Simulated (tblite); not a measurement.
# C₄H₉NOSi: geometry relaxation

- system: C₄H₉NOSi, SMILES C=CN(C)C(=O)[SiH3]
- method: GFN2-xTB geometry optimisation, gas phase (tblite 0.8.0)

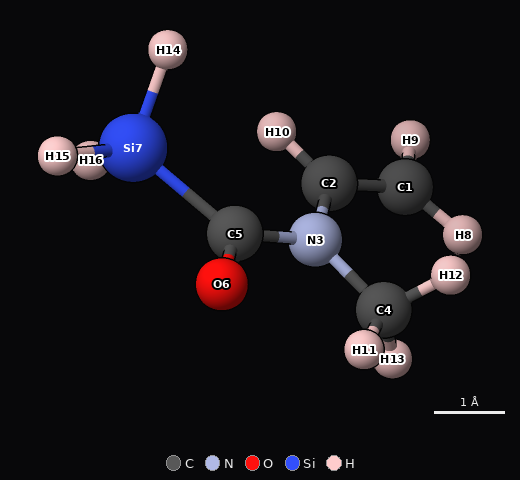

Fig. 1: The structure as given in the input (ball-and-stick view, seen at a tilt; atoms are numbered from 1 in the order of the input).

The input
```
{"job": {"xc": "GFN2-xTB", "basis": "xTB", "kind": "relax"}, "charge": 0, "multiplicity": 1}
C      2.082200     1.204800    -0.252200
C      0.771400     0.883400    -0.256200
N      0.273800    -0.409900    -0.105900
C      1.184400    -1.526500     0.038100
C     -1.115400    -0.718000    -0.101300
O     -1.552100    -1.862400     0.011500
Si    -2.522000     0.577200    -0.300200
H      2.881700     0.491500    -0.141900
H      2.375000     2.243300    -0.364100
H      0.061100     1.690300    -0.355600
H      0.660700    -2.491600     0.143300
H      1.783200    -1.389300     0.951000
H      1.828100    -1.593600    -0.823700
H     -2.441000     1.599000     0.781000
H     -3.891900    -0.013100    -0.259800
H     -2.386800     1.323900    -1.566700
```

The first line tells a small driver script what to run in tblite; the rest is the geometry in Å.

Launch command:
```bash
OMP_NUM_THREADS=1 python <driver script> task.json out
```

Output
```
step      E/eV     max force
  0    -594.26753    2.080
  1    -594.35383    1.149
  2    -594.39114    0.644
  3    -594.42374    0.437
  4    -594.44170    0.299
  5    -594.45351    0.334
  6    -594.46836    0.332
  7    -594.47561    0.321
  8    -594.48010    0.206
  9    -594.48389    0.173
 10    -594.48839    0.191
 11    -594.49177    0.175
 12    -594.49461    0.117
 13    -594.49653    0.095
 14    -594.49783    0.086
 15    -594.49872    0.075
 16    -594.49941    0.065
 17    -594.49993    0.050
 18    -594.50030    0.055
 19    -594.50058    0.055
 20    -594.50088    0.050
 21    -594.50129    0.064
 22    -594.50173    0.059
 23    -594.50208    0.036
 24    -594.50232    0.041
 25    -594.50256    0.045
 26    -594.50289    0.059
 27    -594.50325    0.056
 28    -594.50353    0.031
 29    -594.50371    0.036
 30    -594.50386    0.034
 31    -594.50400    0.029
 32    -594.50409    0.021
 33    -594.50413    0.016
 34    -594.50416    0.012
 35    -594.50418    0.012
 36    -594.50419    0.007
 37    -594.50420    0.005
 38    -594.50420    0.004
 39    -594.50421    0.004
 40    -594.50421    0.004
 41    -594.50421    0.003
 42    -594.50421    0.004
 43    -594.50421    0.004
 44    -594.50422    0.004
 45    -594.50422    0.004
 46    -594.50422    0.002
```

Trajectory as extended XYZ (Å, eV, eV/Å), 12 frames, from step=0 to step=46
```
16
Properties=species:S:1:pos:R:3:forces:R:3 step=0 energy=-594.26753
C     2.0822    1.2048   -0.2522   -0.9260  -0.0570  -0.0250
C     0.7714    0.8834   -0.2562    1.1500  -0.2570   0.1830
N     0.2738   -0.4099   -0.1059   -2.0060  -0.5480  -0.0490
C     1.1844   -1.5265    0.0381    0.0930  -0.1410   0.6390
C    -1.1154   -0.7180   -0.1013    0.6300   0.2830  -0.1190
O    -1.5521   -1.8624    0.0115    0.9940   0.4670   0.0110
Si   -2.5220    0.5772   -0.3002   -0.4040   0.7380   0.1130
H     2.8817    0.4915   -0.1419   -0.1270   0.0500  -0.0270
H     2.3750    2.2433   -0.3641   -0.1050  -0.3490   0.0270
H     0.0611    1.6903   -0.3556   -0.2950  -0.2900  -0.0140
H     0.6607   -2.4916    0.1433   -0.2040   0.6140  -0.1070
H     1.7832   -1.3893    0.9510    0.0060  -0.0100  -0.2350
H     1.8281   -1.5936   -0.8237    0.3390   0.0160  -0.3060
H    -2.4410    1.5990    0.7810    0.0700  -0.3230  -0.1790
H    -3.8919   -0.0131   -0.2598    0.6920   0.0000   0.0090
H    -2.3868    1.3239   -1.5667    0.0920  -0.1940   0.0780
16
Properties=species:S:1:pos:R:3:forces:R:3 step=4 energy=-594.44170
C     2.0573    1.1890   -0.2504   -0.0250  -0.0580   0.0220
C     0.7688    0.8538   -0.2430    0.0770   0.1760  -0.0250
N     0.2359   -0.4176   -0.1082    0.0650   0.0600  -0.0030
C     1.1802   -1.5188    0.0453   -0.0240   0.0430   0.0040
C    -1.1160   -0.6860   -0.1123    0.2150  -0.2030   0.0410
O    -1.4870   -1.8464    0.0143   -0.0980   0.0420  -0.0120
Si   -2.5313    0.6195   -0.2977    0.2680  -0.0460  -0.0660
H     2.8688    0.4947   -0.1444   -0.0190  -0.1300   0.0070
H     2.3600    2.2175   -0.3625   -0.1640  -0.0760   0.0030
H     0.0452    1.6483   -0.3549   -0.2520  -0.1060   0.0030
H     0.6344   -2.4557    0.1380   -0.1760   0.0860  -0.0150
H     1.7875   -1.3820    0.9442   -0.0610   0.0800  -0.0620
H     1.8366   -1.5854   -0.8257   -0.0540   0.0880   0.0270
H    -2.4328    1.5857    0.7817    0.0800   0.1560   0.2330
H    -3.8380   -0.0205   -0.2578    0.0810  -0.1730   0.0270
H    -2.3770    1.3128   -1.5693    0.0870   0.0620  -0.1840
16
Properties=species:S:1:pos:R:3:forces:R:3 step=8 energy=-594.48010
C     2.0496    1.1753   -0.2463   -0.0480   0.0780  -0.0150
C     0.7602    0.8586   -0.2414   -0.0820  -0.0290  -0.0300
N     0.2423   -0.4123   -0.1087   -0.0280  -0.0300   0.0090
C     1.1745   -1.5094    0.0442    0.0290  -0.0240  -0.0080
C    -1.0977   -0.6886   -0.1125   -0.1460  -0.0540   0.0220
O    -1.4773   -1.8458    0.0149   -0.0750   0.0210  -0.0130
Si   -2.4940    0.6352   -0.3012    0.0180   0.0370   0.0310
H     2.8574    0.4733   -0.1440   -0.0940  -0.0210   0.0060
H     2.3314    2.2026   -0.3621    0.0690   0.1130  -0.0050
H    -0.0020    1.6166   -0.3542    0.0070   0.0830   0.0020
H     0.5945   -2.4260    0.1335    0.0110  -0.0200   0.0030
H     1.7812   -1.3657    0.9375   -0.0010  -0.0190   0.0740
H     1.8309   -1.5687   -0.8239   -0.0070  -0.0350  -0.0560
H    -2.4143    1.5977    0.8103    0.0720  -0.0640  -0.1040
H    -3.7881   -0.0502   -0.2525    0.2050  -0.0180   0.0080
H    -2.3562    1.3164   -1.5962    0.0710  -0.0160   0.0780
16
Properties=species:S:1:pos:R:3:forces:R:3 step=12 energy=-594.49461
C     2.0335    1.1862   -0.2485   -0.0630   0.0040  -0.0130
C     0.7440    0.8619   -0.2469   -0.0220   0.0170   0.0270
N     0.2353   -0.4158   -0.1076   -0.0050   0.0200  -0.0100
C     1.1746   -1.5095    0.0440   -0.0570   0.0140   0.0060
C    -1.1063   -0.6964   -0.1084    0.0760   0.0080  -0.0210
O    -1.4962   -1.8496    0.0133    0.0350   0.0150   0.0080
Si   -2.4684    0.6451   -0.3004    0.0180  -0.0350  -0.0220
H     2.8269    0.4651   -0.1433   -0.0740   0.0900  -0.0110
H     2.3317    2.2143   -0.3622   -0.0290  -0.0780   0.0090
H    -0.0198    1.6215   -0.3539    0.0280   0.0090  -0.0080
H     0.5838   -2.4202    0.1326    0.0690  -0.0470   0.0080
H     1.7756   -1.3652    0.9454   -0.0230  -0.0480  -0.0670
H     1.8252   -1.5702   -0.8317   -0.0250  -0.0300   0.0670
H    -2.3880    1.5960    0.8060    0.0690   0.0770   0.0360
H    -3.7304   -0.0716   -0.2482   -0.0680  -0.0630   0.0050
H    -2.3293    1.3173   -1.5927    0.0700   0.0460  -0.0140
16
Properties=species:S:1:pos:R:3:forces:R:3 step=16 energy=-594.49941
C     2.0200    1.1909   -0.2507    0.0080  -0.0030   0.0090
C     0.7333    0.8649   -0.2454   -0.0030   0.0050  -0.0040
N     0.2329   -0.4157   -0.1084    0.0080  -0.0010   0.0020
C     1.1688   -1.5102    0.0442    0.0210  -0.0220  -0.0060
C    -1.1042   -0.6975   -0.1102   -0.0460  -0.0030   0.0010
O    -1.4961   -1.8497    0.0141    0.0270  -0.0170   0.0020
Si   -2.4613    0.6454   -0.3008   -0.0400   0.0240   0.0020
H     2.8096    0.4720   -0.1442    0.0390  -0.0270   0.0020
H     2.3272    2.2131   -0.3619   -0.0440   0.0470  -0.0090
H    -0.0248    1.6274   -0.3552   -0.0450  -0.0060   0.0000
H     0.5895   -2.4271    0.1337   -0.0210  -0.0200   0.0030
H     1.7719   -1.3719    0.9415    0.0190   0.0020   0.0310
H     1.8209   -1.5757   -0.8269    0.0180  -0.0060  -0.0240
H    -2.3676    1.6046    0.8053    0.0330  -0.0010  -0.0360
H    -3.7193   -0.0863   -0.2462   -0.0060   0.0190  -0.0030
H    -2.3084    1.3248   -1.5915    0.0320   0.0100   0.0300
16
Properties=species:S:1:pos:R:3:forces:R:3 step=20 energy=-594.50088
C     2.0165    1.1928   -0.2501   -0.0060   0.0120  -0.0020
C     0.7295    0.8658   -0.2454    0.0020  -0.0280  -0.0010
N     0.2320   -0.4165   -0.1084   -0.0050  -0.0210   0.0020
C     1.1694   -1.5131    0.0442   -0.0040   0.0100   0.0060
C    -1.1068   -0.6990   -0.1103    0.0360  -0.0150   0.0080
O    -1.4925   -1.8530    0.0147   -0.0280  -0.0050  -0.0020
Si   -2.4632    0.6477   -0.3009    0.0380  -0.0320   0.0060
H     2.8082    0.4728   -0.1447   -0.0130   0.0400  -0.0040
H     2.3158    2.2185   -0.3631   -0.0170  -0.0050   0.0010
H    -0.0336    1.6256   -0.3554    0.0150  -0.0350   0.0060
H     0.5886   -2.4310    0.1344    0.0070   0.0300  -0.0040
H     1.7727   -1.3744    0.9432   -0.0100  -0.0020  -0.0180
H     1.8218   -1.5788   -0.8281   -0.0090   0.0000   0.0110
H    -2.3534    1.6090    0.7998    0.0070   0.0070  -0.0030
H    -3.7181   -0.0877   -0.2460   -0.0210   0.0330  -0.0040
H    -2.2944    1.3303   -1.5865    0.0070   0.0100  -0.0010
16
Properties=species:S:1:pos:R:3:forces:R:3 step=25 energy=-594.50256
C     2.0091    1.1981   -0.2504   -0.0160  -0.0050  -0.0060
C     0.7256    0.8585   -0.2453   -0.0050   0.0150   0.0040
N     0.2321   -0.4241   -0.1076    0.0070   0.0100   0.0000
C     1.1709   -1.5162    0.0447    0.0020  -0.0140  -0.0060
C    -1.1052   -0.7073   -0.1083   -0.0360  -0.0100  -0.0060
O    -1.4956   -1.8601    0.0152    0.0130  -0.0110   0.0040
Si   -2.4559    0.6432   -0.2999   -0.0030   0.0390  -0.0180
H     2.8078    0.4872   -0.1464    0.0140   0.0140   0.0000
H     2.2956    2.2270   -0.3646   -0.0070   0.0000   0.0020
H    -0.0408    1.6131   -0.3538   -0.0140   0.0060  -0.0020
H     0.5887   -2.4311    0.1345   -0.0030  -0.0450   0.0060
H     1.7732   -1.3773    0.9429    0.0170   0.0020   0.0130
H     1.8222   -1.5824   -0.8276    0.0120   0.0000  -0.0060
H    -2.3350    1.6146    0.7909   -0.0040  -0.0110   0.0250
H    -3.7241   -0.0724   -0.2481    0.0270   0.0360  -0.0030
H    -2.2762    1.3381   -1.5789   -0.0050  -0.0250  -0.0060
16
Properties=species:S:1:pos:R:3:forces:R:3 step=29 energy=-594.50371
C     2.0005    1.2019   -0.2527    0.0100   0.0100   0.0130
C     0.7192    0.8540   -0.2436    0.0100  -0.0050  -0.0140
N     0.2308   -0.4311   -0.1069   -0.0050   0.0030   0.0020
C     1.1718   -1.5228    0.0454   -0.0010   0.0140   0.0000
C    -1.1074   -0.7155   -0.1087    0.0050   0.0100   0.0090
O    -1.4963   -1.8681    0.0168   -0.0070   0.0090  -0.0050
Si   -2.4465    0.6485   -0.3006   -0.0010   0.0060   0.0010
H     2.8104    0.5035   -0.1476   -0.0190  -0.0180  -0.0020
H     2.2788    2.2332   -0.3650   -0.0180   0.0130  -0.0050
H    -0.0506    1.6059   -0.3533    0.0080  -0.0140   0.0050
H     0.5904   -2.4402    0.1357    0.0350   0.0090   0.0020
H     1.7763   -1.3794    0.9425   -0.0100  -0.0150  -0.0020
H     1.8243   -1.5847   -0.8268   -0.0060  -0.0130   0.0000
H    -2.3231    1.6157    0.7935    0.0040  -0.0070   0.0210
H    -3.7220   -0.0498   -0.2508   -0.0100   0.0040   0.0000
H    -2.2641    1.3380   -1.5805    0.0050  -0.0070  -0.0240
16
Properties=species:S:1:pos:R:3:forces:R:3 step=33 energy=-594.50413
C     1.9984    1.2045   -0.2516   -0.0050  -0.0030  -0.0030
C     0.7185    0.8519   -0.2449   -0.0050   0.0000   0.0070
N     0.2305   -0.4330   -0.1065    0.0080  -0.0050  -0.0010
C     1.1725   -1.5235    0.0454    0.0070  -0.0080   0.0010
C    -1.1082   -0.7165   -0.1076    0.0060   0.0090  -0.0040
O    -1.4977   -1.8688    0.0165   -0.0070   0.0140   0.0000
Si   -2.4438    0.6519   -0.3010   -0.0020  -0.0030   0.0010
H     2.8085    0.5063   -0.1484   -0.0040  -0.0020   0.0000
H     2.2702    2.2375   -0.3660    0.0000  -0.0030   0.0010
H    -0.0529    1.6017   -0.3526   -0.0030   0.0040  -0.0030
H     0.5964   -2.4431    0.1366   -0.0060  -0.0030   0.0000
H     1.7764   -1.3822    0.9428    0.0050   0.0060   0.0040
H     1.8244   -1.5874   -0.8269    0.0030   0.0050  -0.0050
H    -2.3184    1.6144    0.7981    0.0040  -0.0080  -0.0010
H    -3.7230   -0.0406   -0.2518   -0.0050   0.0030  -0.0010
H    -2.2592    1.3360   -1.5848    0.0040  -0.0070   0.0020
16
Properties=species:S:1:pos:R:3:forces:R:3 step=37 energy=-594.50420
C     1.9975    1.2046   -0.2518    0.0010   0.0000   0.0000
C     0.7178    0.8517   -0.2442    0.0010   0.0020  -0.0010
N     0.2312   -0.4337   -0.1065   -0.0030   0.0030   0.0010
C     1.1734   -1.5243    0.0455   -0.0020   0.0040  -0.0010
C    -1.1076   -0.7155   -0.1079   -0.0030  -0.0020   0.0000
O    -1.4991   -1.8672    0.0164   -0.0010  -0.0020   0.0000
Si   -2.4436    0.6520   -0.3010   -0.0010  -0.0010  -0.0010
H     2.8074    0.5064   -0.1484    0.0000  -0.0010   0.0000
H     2.2688    2.2377   -0.3660    0.0030  -0.0010   0.0010
H    -0.0537    1.6013   -0.3528   -0.0020  -0.0020   0.0010
H     0.5968   -2.4438    0.1367    0.0010   0.0020   0.0000
H     1.7770   -1.3819    0.9432    0.0020   0.0000  -0.0040
H     1.8249   -1.5872   -0.8273    0.0020   0.0000   0.0030
H    -2.3170    1.6131    0.7988    0.0020  -0.0020   0.0010
H    -3.7238   -0.0388   -0.2521   -0.0020   0.0010   0.0000
H    -2.2577    1.3345   -1.5852    0.0020  -0.0020   0.0010
16
Properties=species:S:1:pos:R:3:forces:R:3 step=41 energy=-594.50421
C     1.9974    1.2046   -0.2519   -0.0010   0.0000   0.0010
C     0.7177    0.8519   -0.2443   -0.0020  -0.0010   0.0000
N     0.2309   -0.4335   -0.1064    0.0000  -0.0020  -0.0010
C     1.1733   -1.5238    0.0455    0.0010  -0.0010   0.0000
C    -1.1080   -0.7156   -0.1079    0.0010  -0.0010   0.0010
O    -1.4995   -1.8672    0.0164    0.0020  -0.0020   0.0000
Si   -2.4438    0.6519   -0.3011    0.0000   0.0000   0.0010
H     2.8072    0.5061   -0.1484   -0.0010  -0.0010   0.0000
H     2.2692    2.2376   -0.3659    0.0020   0.0000   0.0000
H    -0.0543    1.6011   -0.3527    0.0010   0.0030   0.0000
H     0.5969   -2.4435    0.1366    0.0000   0.0010   0.0000
H     1.7776   -1.3817    0.9426   -0.0010   0.0020   0.0020
H     1.8254   -1.5870   -0.8269   -0.0020   0.0020  -0.0020
H    -2.3161    1.6124    0.7991    0.0010   0.0000   0.0010
H    -3.7244   -0.0381   -0.2522   -0.0020   0.0010   0.0000
H    -2.2568    1.3337   -1.5852    0.0010   0.0000  -0.0020
16
Properties=species:S:1:pos:R:3:forces:R:3 step=46 energy=-594.50422
C     1.9971    1.2044   -0.2518    0.0010  -0.0010   0.0000
C     0.7173    0.8521   -0.2444    0.0010   0.0010   0.0010
N     0.2305   -0.4334   -0.1065   -0.0010   0.0010   0.0000
C     1.1734   -1.5234    0.0454   -0.0020   0.0010   0.0000
C    -1.1082   -0.7160   -0.1077    0.0000   0.0000  -0.0010
O    -1.4991   -1.8679    0.0165    0.0010   0.0000   0.0010
Si   -2.4440    0.6516   -0.3010    0.0010  -0.0010   0.0000
H     2.8066    0.5055   -0.1483   -0.0010  -0.0020   0.0000
H     2.2700    2.2370   -0.3658   -0.0020   0.0000   0.0000
H    -0.0544    1.6017   -0.3527    0.0000   0.0000   0.0000
H     0.5970   -2.4430    0.1367    0.0010  -0.0010   0.0000
H     1.7776   -1.3809    0.9427   -0.0010   0.0010  -0.0010
H     1.8251   -1.5862   -0.8273   -0.0010   0.0000   0.0010
H    -2.3152    1.6116    0.7996    0.0000  -0.0010  -0.0010
H    -3.7254   -0.0371   -0.2524    0.0010   0.0020   0.0000
H    -2.2559    1.3329   -1.5856    0.0000  -0.0010   0.0020
```

Key numbers

| quantity | value |
| --- | --- |
| outcome | converged |
| total energy | −594.5042 eV |
| hardware | 1 CPU thread, shared host |
| peak memory | 0.18 GiB |

Timing: the GFN2-xTB geometry optimisation behind this (16 atoms in its input) took 0.35 s on one thread of AMD EPYC 7R13. The machine was shared with other jobs.
